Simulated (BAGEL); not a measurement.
# doublet C3H3NO+ at 4 levels

Wanted: a comparison of 4 runs (UHF/3-21G, ROHF/6-31G*, ROHF/def2-SVP, UHF/def2-SVP) of doublet C3H3NO+. 

Program for the calculation: BAGEL 1.2.2.

2 further runs of the same task are left out: 1 that didn't finish, 1 set aside as unsound or not needed.

## 1. The structure to begin with

C3H3NO+: 8 atoms, total charge +1, spin state doublet. As SMILES of the parent species, `O=C1CC=N1`. Geometry: relaxed at GFN2-xTB. That shape belongs to the parent species and isn't relaxed for this state.

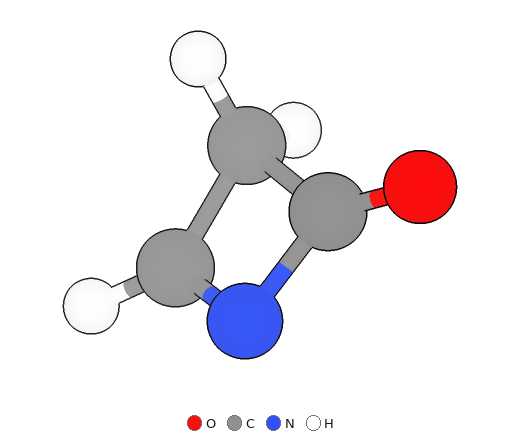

Viewed from a chosen angle; oxygen red, carbon grey, nitrogen blue, hydrogen white.

## 2. A single-point energy at UHF/3-21G (density fitting with qzvpp-jkfit) (run 1)

Input file job.json:

```json
{ "bagel": [

{
  "title": "molecule",
  "basis": "3-21g",
  "df_basis": "qzvpp-jkfit",
  "angstrom": true,
  "geometry": [
    { "atom": "O", "xyz": [      -1.310690,       1.755900,      -0.452100 ] },
    { "atom": "C", "xyz": [      -0.749400,       0.726560,      -0.295620 ] },
    { "atom": "C", "xyz": [       0.574920,       0.258930,       0.350810 ] },
    { "atom": "C", "xyz": [       0.031030,      -1.048240,      -0.142430 ] },
    { "atom": "N", "xyz": [      -1.068160,      -0.633920,      -0.668540 ] },
    { "atom": "H", "xyz": [       1.489090,       0.620860,      -0.117300 ] },
    { "atom": "H", "xyz": [       0.642230,       0.382030,       1.430850 ] },
    { "atom": "H", "xyz": [       0.390980,      -2.062120,      -0.105670 ] }
  ]
},

{ "title": "uhf", "charge": 1, "nopen": 1 },

{ "title": "print", "file": "orbitals.molden", "orbitals": true }

]}
```

On the command line:

```
$ BAGEL_NUM_THREADS=1 BAGEL job.json > job.out
```

The log of the run:

```text
* using 1 threads per process

  ===============================================================
  ===============================================================

  *** Geometry ***

  { "atom" : "O", "xyz" : [     -2.476845,      3.318170,     -0.854345 ] },
  { "atom" : "C", "xyz" : [     -1.416161,      1.372999,     -0.558641 ] },
  { "atom" : "C", "xyz" : [      1.086441,      0.489307,      0.662935 ] },
[... 4 lines of this table left out ...]
  { "atom" : "H", "xyz" : [      0.738845,     -3.896842,     -0.199687 ] },

  Number of auxiliary basis functions:      433

  Since a DF basis is specified, we compute 2- and 3-index integrals:
    o Being stored without compression. Storage requirement is 0.009 GB

  Number of basis functions:       51
  Number of electrons      :       36

    * METHOD: MOLECULE                             0.15

  *** Open-shell HF ***

  === Nuclear Repulsion ===
   155.4231839265

      * DIIS with orbital gradients will be used.

  === UHF iteration (3-21g) ===
      0       -242.63362094          0.05726494           0.06
      1       -242.69387249          0.06023086           0.06
      2       -242.72257747          0.05521962           0.06
[... 36 lines of this table left out ...]
     39       -242.86780863          0.00000001           0.06
    * SCF iteration converged.

    * S^2 (UHF) is 1.0186

    * Permanent dipole moment:
           (   -1.320086,     1.650099,    -0.470427) a.u.

    * METHOD: UHF                                  2.51

    * METHOD: PRINT                                0.01

  ===============================================================
```

Run time: 2.8 s. Hardware: 1 thread of Arm Neoverse V1, shared host.

## 3. A single-point energy at ROHF/6-31G(d) (density fitting with qzvpp-jkfit, spherical functions) (run 2)

Input file job.json:

```json
{ "bagel" : [

{
  "title" : "molecule",
  "basis" : "6-31gs.json",
  "df_basis" : "qzvpp-jkfit",
  "angstrom" : "true",
  "geometry" : [
    { "atom" : "O", "xyz" : [      -1.310690,       1.755900,      -0.452100 ] },
    { "atom" : "C", "xyz" : [      -0.749400,       0.726560,      -0.295620 ] },
    { "atom" : "C", "xyz" : [       0.574920,       0.258930,       0.350810 ] },
    { "atom" : "C", "xyz" : [       0.031030,      -1.048240,      -0.142430 ] },
    { "atom" : "N", "xyz" : [      -1.068160,      -0.633920,      -0.668540 ] },
    { "atom" : "H", "xyz" : [       1.489090,       0.620860,      -0.117300 ] },
    { "atom" : "H", "xyz" : [       0.642230,       0.382030,       1.430850 ] },
    { "atom" : "H", "xyz" : [       0.390980,      -2.062120,      -0.105670 ] }
  ]
},

{
  "title" : "rohf",
  "charge" : 1,
  "nopen" : 1
},

{
  "title" : "print",
  "file" : "orbitals.molden",
  "orbitals" : "true"
}

]}
```

The basis set 6-31G* is read from a file made from the Basis Set Exchange's data (not shown).

On the command line:

```
$ BAGEL_NUM_THREADS=1 BAGEL job.json > job.out
```

The log of the run:

```text
* using 1 threads per process

  ===============================================================
  ===============================================================

  *** Geometry ***

  { "atom" : "O", "xyz" : [     -2.476845,      3.318170,     -0.854345 ] },
  { "atom" : "C", "xyz" : [     -1.416161,      1.372999,     -0.558641 ] },
  { "atom" : "C", "xyz" : [      1.086441,      0.489307,      0.662935 ] },
[... 4 lines of this table left out ...]
  { "atom" : "H", "xyz" : [      0.738845,     -3.896842,     -0.199687 ] },

  Number of auxiliary basis functions:      433

  Since a DF basis is specified, we compute 2- and 3-index integrals:
    o Being stored without compression. Storage requirement is 0.020 GB

  Number of basis functions:       76
  Number of electrons      :       36

    * METHOD: MOLECULE                             0.20

  *** Open-shell HF ***

  === Nuclear Repulsion ===
   155.4231839265

      * DIIS with orbital gradients will be used.

  === ROHF iteration (6-31gs.json) ===
      0       -243.99473957          0.04653929           0.10
      1       -244.06496709          0.04500643           0.10
      2       -244.10101242          0.03953631           0.10
[... 25 lines of this table left out ...]
     28       -244.25219279          0.00000001           0.09
    * SCF iteration converged.

    * S^2 (ROHF) is 0.7500

    * Permanent dipole moment:
           (   -1.445347,     1.840935,    -0.508810) a.u.

    * METHOD: ROHF                                 2.95

    * METHOD: PRINT                                0.02

  ===============================================================
```

Run time: 3.3 s. Hardware: 1 thread of Arm Neoverse V1, shared host; peak memory 0.096 GiB.

Run 3 isn't shown in full; the table further down has it.

## 4. A single-point energy at UHF/def2-SVP (density fitting with qzvpp-jkfit) (run 4)

Input file input.json:

```json
{ "bagel" : [

{
  "title" : "molecule",
  "basis" : "svp",
  "df_basis" : "qzvpp-jkfit",
  "angstrom" : true,
  "geometry" : [
    { "atom" : "O", "xyz" : [      -1.310690,       1.755900,      -0.452100 ] },
    { "atom" : "C", "xyz" : [      -0.749400,       0.726560,      -0.295620 ] },
    { "atom" : "C", "xyz" : [       0.574920,       0.258930,       0.350810 ] },
    { "atom" : "C", "xyz" : [       0.031030,      -1.048240,      -0.142430 ] },
    { "atom" : "N", "xyz" : [      -1.068160,      -0.633920,      -0.668540 ] },
    { "atom" : "H", "xyz" : [       1.489090,       0.620860,      -0.117300 ] },
    { "atom" : "H", "xyz" : [       0.642230,       0.382030,       1.430850 ] },
    { "atom" : "H", "xyz" : [       0.390980,      -2.062120,      -0.105670 ] }
  ]
},

{ "title" : "uhf", "charge" : 1, "nopen" : 1 },

{ "title" : "print", "file" : "orbitals.molden", "orbitals" : true }

]}
```

On the command line:

```
$ BAGEL_NUM_THREADS=1 BAGEL input.json > input.out
```

The log of the run:

```text
* using 1 threads per process

  ===============================================================
  ===============================================================

  *** Geometry ***

  { "atom" : "O", "xyz" : [     -2.476845,      3.318170,     -0.854345 ] },
  { "atom" : "C", "xyz" : [     -1.416161,      1.372999,     -0.558641 ] },
  { "atom" : "C", "xyz" : [      1.086441,      0.489307,      0.662935 ] },
[... 4 lines of this table left out ...]
  { "atom" : "H", "xyz" : [      0.738845,     -3.896842,     -0.199687 ] },

  Number of auxiliary basis functions:      433

  Since a DF basis is specified, we compute 2- and 3-index integrals:
    o Being stored without compression. Storage requirement is 0.025 GB

  Number of basis functions:       85
  Number of electrons      :       36

    * METHOD: MOLECULE                             0.23

  *** Open-shell HF ***

  === Nuclear Repulsion ===
   155.4231839265

      * DIIS with orbital gradients will be used.

  === UHF iteration (svp) ===
      0       -243.84302187          0.03598820           0.11
      1       -243.91306423          0.03440746           0.11
      2       -243.94026607          0.03114738           0.11
[... 39 lines of this table left out ...]
     42       -244.06630072          0.00000001           0.10
    * SCF iteration converged.

    * S^2 (UHF) is 0.8690

    * Permanent dipole moment:
           (   -1.361403,     1.804872,    -0.469651) a.u.

    * METHOD: UHF                                  4.86

    * METHOD: PRINT                                0.02

  ===============================================================
```

It took 5.4 s on 1 thread of Arm Neoverse V1, shared host; peak memory 0.11 GiB.

## 5. All runs side by side

```csv
run,level,energy (Eh),⟨S²⟩,wall time
1,UHF/3-21G (density fitting with qzvpp-jkfit),-242.867809,1.019,2.8 s
2,"ROHF/6-31G* (density fitting with qzvpp-jkfit, spherical functions)",-244.252193,0.750,3.3 s
3,ROHF/def2-SVP (density fitting with qzvpp-jkfit),-244.058851,0.750,3.6 s
4,UHF/def2-SVP (density fitting with qzvpp-jkfit),-244.066301,0.869,5.4 s
```

## 6. What came out

```
           quantity          value
run 4: total energy  -244.06630 Eh
        run 4: ⟨S²⟩          0.869
```

What this shows: Spin contamination of the reference: run 1 ⟨S²⟩ = 1.02, run 4 ⟨S²⟩ = 0.87. All runs together took 15 s, the longest 5.4 s.
